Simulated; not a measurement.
# λ, α²F and ρ(T) of NbCr2 in the C11b ordering, part 2 of 5

How good a conductor is NbCr2 in the C11b ordering when only phonons scatter, and how much computing does the answer need?

DFT PBEsol, scalar-relativistic, plane waves, PAW.

So far. Step 2 (Rough relaxation): The largest force is now 8.4e-4 eV/Å and the largest stress component 0.0071 GPa. The relaxed cell has a = 2.968, c = 9.070 Å (conventional setting).

The structure was built from a prototype and need not be the compound's stable phase.

## Step 3: Relaxing cell and atoms

Lattice constant and positions set the bands and the force constants, so the cell is relaxed first.

File input.yaml:

```yaml
crystal:
  lattice:
    - [2.967920883, 0.0, 0.0]
    - [0.0, 2.967920883, 0.0]
    - [1.4839604415, 1.4839604415, 4.5350192437]
  atoms:
    - { symbol: Nb, position: [0.0, 0.0, 0.0] }
    - { symbol: Cr, position: [0.6764418807, 0.6764418807, 0.6471162386] }
    - { symbol: Cr, position: [0.3235581193, 0.3235581193, 0.3528837614] }
kpoints:
  mp_grid: { grid: [10, 10, 10] }
hamiltonian:
  xc: pbesol
scf:
  occupations: { method: gaussian, width: 0.1 }
output:
  forces: true
  stress: true
  eigenvalues: true
  write_density: true
  write_potential: true
  elf: true
  volumetric_format: npy
relax:
  adjacent_minimum: "off"
  f_tol: 0.005
  max_steps: 80
  cell: { stress_tol: 0.05 }
```

Command:

```
dft run input.yaml --threads 4 --pin off --max-ram 8192MiB --backend cpu --events-out ev --progress --plain --runs-dir out
```

Numbers of over 12 decimals in the logs are rounded to 6 here.

Output:

```text
[the first part of the log is left out]
  E_paw        = -5352.805101  (= ΣΔE_a)
  E_vpaw       = -588.248331  (= ΣTr[D̂ρ^β])
  E_aug_tail   = 0.000712  (compensation charges beyond the density's cutoff)
  E_ewald      = -4902.486312
  E_core_change = 0.508708  (= ΣΔE_core)
  E_smearing   = -0.007865  (= −TS)
  E_closure    = 0.000000  (closes the sum)
  Σ components = -11193.584989   (vs F -11193.584989, Δ=0.00e0)
--- Forces (eV/Å), atoms counted from 1 ---
  atom   1  Nb     0.00000000     0.00000000     0.00000000
  atom   2  Cr    -0.00000000    -0.00000000     0.00064191
  atom   3  Cr     0.00000000     0.00000000    -0.00064191
  max |Σ_I F_I| component: 1.08e-19 eV/Å
--- Stress (GPa, compression-positive) ---
       -0.007595      -0.000000      -0.000000
       -0.000000      -0.007595       0.000000
       -0.000000       0.000000      -0.012754
  P = ⅓ Tr σ = -0.0093 GPa (-0.093 kbar)
--- Band table (eV; the first three rows and the last of 102) ---
[...]
--- Relaxed structure (4 steps of the walk, 4 accepted, 1 SCFs on fresh bases) ---
[...]
cell:  # Å, volume = 39.9828 Å³
    - [2.971436, 0, 0]
    - [0, 2.971436, 0]
    - [1.485718, 1.485718, 4.528352]
  atoms:
    - { symbol: Nb, position: [0, 0, 0] }
    - { symbol: Cr, position: [0.676159, 0.676159, 0.647681] }
    - { symbol: Cr, position: [0.323841, 0.323841, 0.352319] }
```

Elapsed: 6 s, on 4 threads of Intel Xeon Platinum 8375C at 2.90GHz (Ice Lake), shared host; peak memory 0.5 GiB.

Step by step:

```csv
step,energy less that of the first step (eV),largest force component (eV/Å),pressure (GPa),volume (Å³)
1,0.0000,0.0367,0.21,39.95
2,-0.0001,0.0336,0.01,39.98
3,-0.0002,0.0065,-0.03,39.99
4,-0.0002,0.0006,-0.01,39.98
5,-0.0002,0.0006,-0.01,39.98
```

The log counts 1 steps on a newly chosen plane-wave basis, not all of them marked here; energy and pressure can jump at such steps.

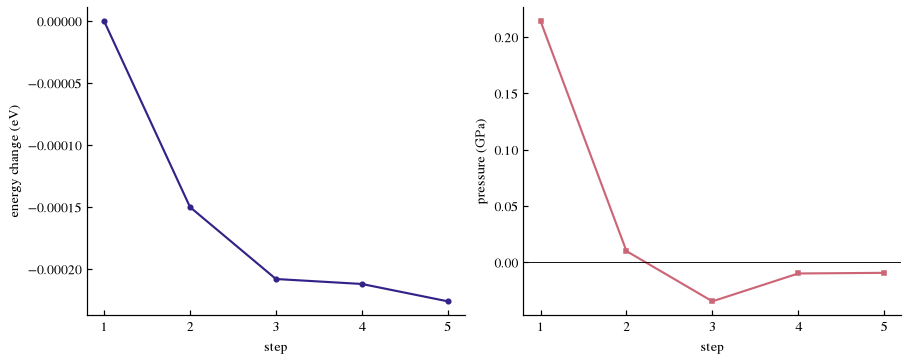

Energy and pressure along the relaxation.

```csv
"conventional cell, symmetrised",before,after,change
a (Å),2.968,2.971,+0.1 %
b (Å),2.968,2.971,+0.1 %
c (Å),9.070,9.057,-0.1 %
volume (Å³/atom),13.32,13.33,+0.1 %
```

Final coordinates:

```
Nb Cr
1.0
     2.97144    0.00000    0.00000
     0.00000    2.97144    0.00000
     1.48572    1.48572    4.52835
Nb Cr
1 2
Cartesian
  0.0000 0.0000 0.0000
  2.9714 2.9714 2.9329
  1.4857 1.4857 1.5954
```

This step gave:

```yaml
pressure: -0.009314 GPa
volume_per_atom: 13.33 Å³
```

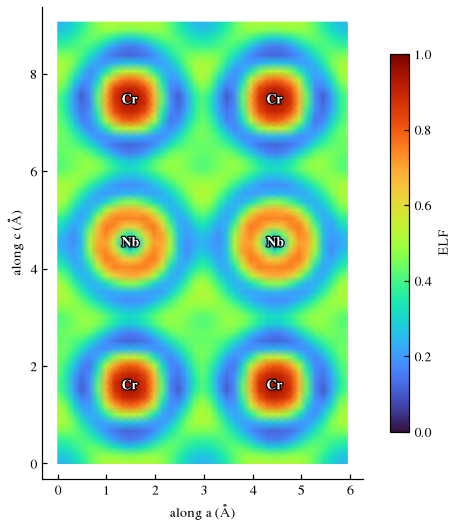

ELF in the ac plane of the conventional cell at fractional y = 0.000, with atoms of Nb and Cr within 0.2 Å of it. It is the smooth field of the valence electrons, not physical close to the nuclei. The map starts off the cell's origin, so that atoms lie inside it.

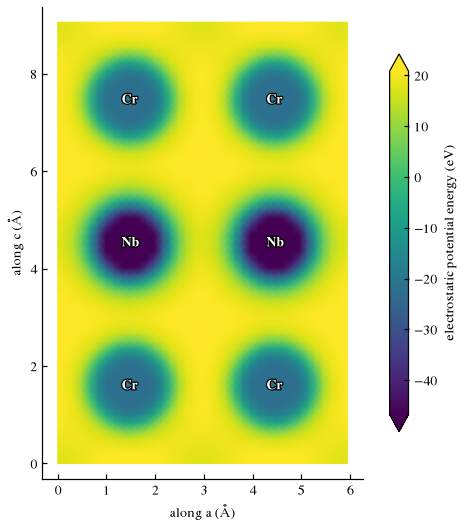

Electrostatic potential energy in the ac plane of the conventional cell at fractional y = 0.000, with atoms of Nb and Cr within 0.2 Å of it. With pseudopotentials it is smooth inside the atoms' cores, unlike the true potential. The map starts off the cell's origin, so that atoms lie inside it.

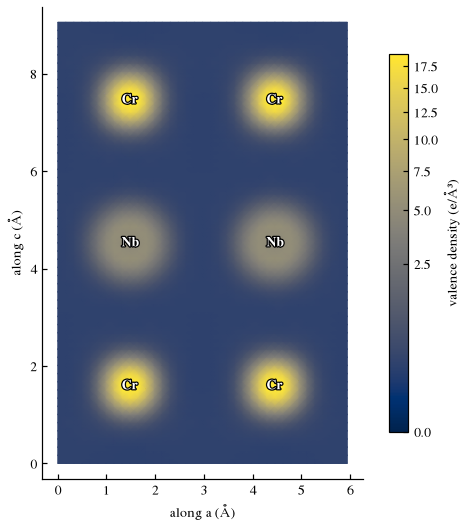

Valence density in the ac plane of the conventional cell at fractional y = 0.000, with atoms of Nb and Cr within 0.2 Å of it. It is the smooth field of the valence electrons, not physical close to the nuclei. The map starts off the cell's origin, so that atoms lie inside it. The colour scale is stretched toward low values.

The largest force is now 6.4e-4 eV/Å and the largest stress component 0.013 GPa.

## Step 4: Relaxing tightly for phonons

Phonons are second derivatives about the minimum, so the remaining forces must be small: the thresholds are tightened.

File input.yaml:

```yaml
crystal:
  lattice:
    - [2.9714356714, 0.0, 0.0]
    - [0.0, 2.9714356714, 0.0]
    - [1.4857178357, 1.4857178357, 4.5283515779]
  atoms:
    - { symbol: Nb, position: [0.0, 0.0, 0.0] }
    - { symbol: Cr, position: [0.6761592996, 0.6761592996, 0.6476814007] }
    - { symbol: Cr, position: [0.3238407004, 0.3238407004, 0.3523185993] }
kpoints:
  mp_grid: { grid: [10, 10, 10] }
hamiltonian:
  xc: pbesol
scf:
  occupations: { method: methfessel_paxton, width: 0.2 }
output:
  forces: true
  stress: true
  eigenvalues: true
relax:
  adjacent_minimum: "off"
  f_tol: 0.001
  max_steps: 60
  cell: { stress_tol: 0.01 }
```

Output:

```text
[the first part of the log is left out]
  E_paw        = -5352.793764  (= ΣΔE_a)
  E_vpaw       = -588.229832  (= ΣTr[D̂ρ^β])
  E_aug_tail   = 0.000711  (compensation charges beyond the density's cutoff)
  E_ewald      = -4902.633005
  E_core_change = 0.508708  (= ΣΔE_core)
  E_smearing   = 0.003746  (= −TS)
  E_closure    = 0.000000  (closes the sum)
  Σ components = -11193.580476   (vs F -11193.580476, Δ=0.00e0)
--- Forces (eV/Å), atoms counted from 1 ---
  atom   1  Nb    -0.00000000     0.00000000     0.00000000
[...]
-0.000000      -0.001140       0.000000
       -0.000000       0.000000       0.001285
  P = ⅓ Tr σ = -0.0003 GPa (-0.003 kbar)
--- Band table (eV; the first three rows and the last of 102) ---
[...]
--- Relaxed structure (4 steps of the walk, 4 accepted, 1 SCFs on fresh bases) ---
[...]
cell:  # Å, volume = 39.9815 Å³
    - [2.971523, 0, 0]
    - [0, 2.971523, 0]
    - [1.485762, 1.485762, 4.527945]
  atoms:
    - { symbol: Nb, position: [0, 0, 0] }
    - { symbol: Cr, position: [0.676124, 0.676124, 0.647752] }
    - { symbol: Cr, position: [0.323876, 0.323876, 0.352248] }
```

Elapsed: 5.4 s, on 4 threads; peak memory 0.48 GiB.

Little changed from the start: no atom moved by 0.005 Å and no cell edge by 0.1 %.

Numbers from this step:

- pressure: -3.31e-4 GPa

The largest force is now 2.5e-5 eV/Å and the largest stress component 0.0013 GPa, small enough for phonons.

## Step 5: Lattice stability: q 2×2×2, k 6×6×6

Couplings are defined for a stable lattice alone, so phonons come first.

File input.yaml:

```yaml
crystal:
  lattice:
    - [2.9715233265, 0.0, 0.0]
    - [0.0, 2.9715233265, 0.0]
    - [1.4857616632, 1.4857616632, 4.5279450903]
  atoms:
    - { symbol: Nb, position: [0.0, 0.0, 0.0] }
    - { symbol: Cr, position: [0.6761239291, 0.6761239291, 0.6477521418] }
    - { symbol: Cr, position: [0.3238760709, 0.3238760709, 0.3522478582] }
kpoints:
  mp_grid: { grid: [6, 6, 6] }
hamiltonian:
  xc: pbesol
scf:
  occupations: { method: methfessel_paxton, width: 0.2 }
output:
  eigenvalues: true
phonons:
  method: dfpt
  qmesh: [2, 2, 2]
  temperatures: { t_max: 1000, t_step: 50 }
  qpath:
    path:
      - [[0.0, 0.0, 0.0], [0.5, 0.5, 0.5], [0.5, 0.5, 0.75], [0.5, 0.0, 0.5], [0.0, 0.0, 0.0], [0.0, 0.0, 0.5], [0.44616484, 0.0, 0.72308242]]
      - [[0.55383516, 0.0, 0.27691758], [0.0, 0.0, 0.0]]
      - [[0.5, 0.5, 0.5], [0.55383516, 0.44616484, 0.5]]
      - [[0.44616484, 0.44616484, 0.94616484], [0.0, 0.0, 0.5]]
    npoints: 10
```

Output:

```text
[...]
Crystal: 3 atoms, lattice volume = 39.982 Å³
Basis set: ecut = 420 eV, 747 PW (Γ), exchange–correlation on 72×72×72 points (8 copies of the dense FFT grid, shifted against one another)
Bands: 25, of which v1, the nominal top of the filled ones, is band 21 counted from 1 (20 counted from 0)
Symmetry: 16 space group operations
k-points: 30 of 216
[...]
SCF iter   1: F=—  HF=-11193.563571 eV  |F-HF|=—  |Δ(HF+E_count)|=         —  Δρ=9.28e-3  dr2=1.88e-2  ethr=1.77e-3  ⟨swp⟩=4.6  Hψ=5293  notcnv=0
automatic band count: the SCF goes on with 29 bands, as 25 were too few: they end inside the smearing window of the response
[...]
SCF iter   2: F=—  HF=-11193.559714 eV  |F-HF|=—  |Δ(HF+E_count)|=   3.86e-3  S|Δr|=    0.00e0  Δρ=3.70e-3  dr2=4.19e-3  ethr=4.59e-5  ⟨swp⟩=2.1  Hψ=1286  notcnv=0
[...]
SCF iter   9: F=-11193.558887 eV  HF=-11193.558887 eV  |F-HF|=3.64e-12  |Δ(HF+E_count)|=  2.55e-11  S|Δr|=    0.00e0  Δρ=1.41e-7  dr2=7.30e-12  ethr=1.00e-12  ⟨swp⟩=6.9  Hψ=3730  notcnv=0
SCF 1 converged in 9 iterations: F = -11193.558887 eV  dr2 = 7.30e-12
[...]
phonons: the bands overlap, so this run is a metal and interpolates without the dipole-dipole term. If the crystal is really an insulator or semiconductor, its LO-TO splitting is missing
NSCF: frozen V_eff on 30 k-points
[...]
DFPT response loops at q = (0, 0, 0) (fractional): preconditioner auto → Kerker (q_TF=auto, 2.740 Å⁻¹) (partly filled bands, converged f_vac=0.000); β = 1.00, the filter's whole step (`scf.mixing.beta` (0.50) is not read by the response loops under this deck's `scf.mixing.preconditioner`; to damp them name `kerker` or `kerker_dos`, under which they read `scf.mixing.beta`, and type it under 1.00, their step now; both keys bind the ground state too); Broyden in place of MSR1
[...]
SCF converged after 9 iterations
Stability not checked: this state was not tested for a lower state beside it, because cold or Methfessel-Paxton smearing, or corrected tetrahedra, fill the levels in a way that the test cannot read (fill_not_monotonic; see scf.lower_state_search)
Free energy (F): -11193.558887 eV
[...]
Internal energy: -11193.554958 eV  (E = F + TS)
E sigma→0 (E₀):  -11193.557905 eV
Entropy (-TS):   -0.003929 eV (-1.310 meV/atom)
Fermi energy:    19.152456 eV
[...]
--- Band table (eV; the first three rows and the last of 30) ---
  k-point 0: bands = [... 17 lower, 18.6407, 18.6726, 18.6726, 19.9060, 19.9060, 20.8397, 20.9173, 20.9303, ... 4 higher]
  k-point 1: bands = [... 17 lower, 18.6659, 18.6659, 18.7029, 19.5252, 19.5252, 20.6166, 20.7644, 20.9002, ... 4 higher]
  k-point 2: bands = [... 17 lower, 18.6742, 18.6742, 18.8512, 19.0522, 19.0522, 19.9944, 20.4578, 20.7952, ... 4 higher]
  k-point 29: bands = [... 17 lower, 17.4486, 17.6051, 19.2041, 20.2795, 20.4293, 20.6585, 20.6751, 20.7501, ... 4 higher]
--- Phonons (Γ-DFPT): 4 representative perturbations + reference (Σ response iterations 13) ---
  ASR residual: 1.856e-4 → 0.000e0 eV/Å²; symmetrization residual: 2.908e-6 eV/Å²
  ASR residual per site (eV/Å²): 4.06e-5 1.86e-4 1.86e-4
  Γ frequencies (cm⁻¹): 0.00 0.00 0.00 217.37 217.37 229.01 229.01 291.26 315.95
--- Phonons (arbitrary-q DFPT): 4 irreducible q on the 2×2×2 mesh ---
  q = [0.0000, 0.0000, 0.0000] (star 1, of the zone-centre solve; hermiticity 3.80e-7, symmetrization 1.26e-10): 0.00 0.00 0.00 217.37 217.37 229.01 229.01 291.26 315.95
  q = [0.0000, 0.0000, -0.5000] (star 1, 4 solved perturbations in 152 linear systems a pass and spin channel, the states on 46 of 216 k-point pairs; hermiticity 6.32e-7, symmetrization 9.60e-10): 97.78 97.78 124.48 124.48 222.76 226.80 274.15 274.15 331.61
  q = [0.0000, -0.5000, 0.0000] (star 4, 6 solved perturbations on 68 of 216 k-point pairs; hermiticity 9.00e-5, symmetrization 1.07e-4): 133.44 148.58 166.49 207.66 232.63 240.79 286.58 287.14 299.69
[...]
sum rule: each row above includes the acoustic sum rule's correction from the zone centre's row sums; it moved no ω² by more than (0.99 cm⁻¹)²
  mesh force constants: q→R imaginary residual 1.91e-17; ASR residual 1.856e-4 → 0.000e0 eV/Å²; symmetrization residual 7.105e-15 eV/Å²
  interpolated dispersion: 94 rows × 9 modes
  density of states and harmonic sums: on the 22×22×14 q-mesh, interpolated from the force constants of a 2×2×2 supercell (no non-analytic term)
  largest difference from the sums on the solved wave vectors: F 6.06e-2 eV, S 9.29e-5 and C_V 3.23e-5 eV/K
  zero-point energy: 0.124529 eV/cell   skipped modes (ω ≤ 0): 3   left out of the sums: 4.92e-5 of the cell's modes: C_V's classical limit lies that fraction below 3 k_B per atom; for a crystal, a wire or a layer, F and S can be off by more, and a phonons.interpolated_qmesh denser along its periods is the remedy for the sampling
```

Elapsed: 21 s, on 4 threads; peak memory 0.7 GiB.

Numbers from this step:

| Item | Value |
| --- | --- |
| zero point energy | 0.1245 eV/cell |
| share of imaginary modes in the plain interpolation between solved wavevectors | 0 |
| highest frequency, solved or plainly interpolated | 331.6 cm⁻¹ |
| Debye temperature (second moment) | 428 K |

Solved on the 2×2×2 mesh alone; all other wavevectors are interpolated. The phonon branches at the labelled points (cm⁻¹):

```csv
point,branch 1,branch 2,branch 3,branch 4,branch 5,branch 6,branch 7,branch 8,branch 9
Γ,0,0,0,217,217,229,229,291,316
X,176,223,235,251,252,262,266,279,287
P,176,228,228,251,259,259,262,284,284
N,133,149,166,208,233,241,287,287,300
Γ,0,0,0,217,217,229,229,291,316
M,98,98,124,124,223,227,274,274,332
S,140,164,178,194,214,256,271,288,306
jump to S0,140,164,178,194,214,256,271,288,306
Γ,0,0,0,217,217,229,229,291,316
jump to X,176,223,235,251,252,262,266,279,287
R,177,221,235,249,250,263,264,279,285
jump to G,177,221,235,249,250,263,264,279,285
M,98,98,124,124,223,227,274,274,332
```

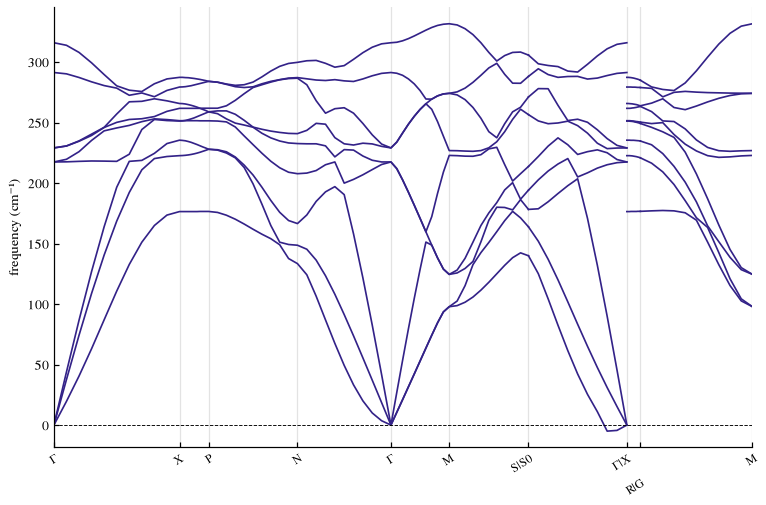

Phonon branches along the path.

Lowest modes at the softest wavevector of the mesh. Modes at q = (0.000, 0.000, 0.500), with each element's share of the kinetic energy:

```
mode  frequency (cm⁻¹)  Nb %  Cr %
   1              97.8    77    23
   2              97.8    77    23
   3             124.5     0   100
   4             124.5     0   100
   5             222.8    99     1
   6             226.8     0   100
```

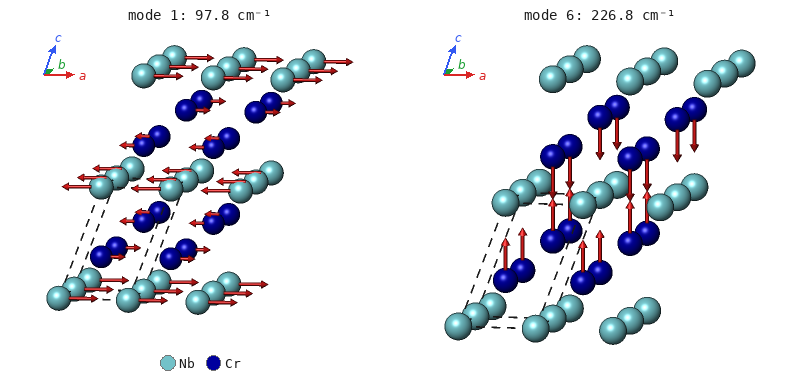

Displacement patterns of modes 1 and 6 at q = (0.000, 0.000, 0.500); arrows are exaggerated. 2×2×2 cells are drawn. The axes are those of the cell as run, not the conventional ones. Some periodic images of atoms are drawn too.

Among the solved wavevectors the lowest mode, translations apart, is 97.8 cm⁻¹, so these are real on this k mesh.

(Continued in part 3 of 5.)

[Logs are printed without paths, hosts, clocks, repeated set-up lines and the standing remarks that a program may print on its own settings, such as how far it seeks lower states.]

[Hosts, paths, dates, database ids (printed as entryN), source tags and the programs' standing remarks are cut or masked in the printed files.]
